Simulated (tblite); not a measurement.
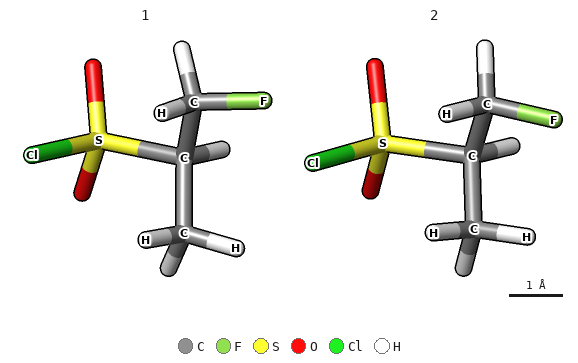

Two geometries of C3H6ClFO2S, drawn at one scale. One is the start of a relaxation, the other its converged end. Style: stick. Shown at a tilt.

The calculation used tblite 0.8.0, GFN2-xTB geometry optimisation, gas phase. 

Which one is relaxed?

Structure 1 is the relaxed one. The F atom moves most after the best rigid fit: 0.36 Å. By element the largest moves are F 0.36 Å, H 0.27 Å, Cl 0.22 Å, O 0.14 Å, S 0.13 Å, C 0.11 Å. Near-neighbour distances that change, for instance: O–S 1.516 → 1.426 Å, C–H 1.129 → 1.088 Å, Cl–S 2.071 → 2.032 Å, C–S 1.790 → 1.814 Å. Bond angles that change, for instance: O–S–O 109.2° → 119.1°, S–C–H 113.5° → 103.7°, C–C–C 106.6° → 115.8°. After 66 geometry steps the energy has fallen by 0.789 eV.
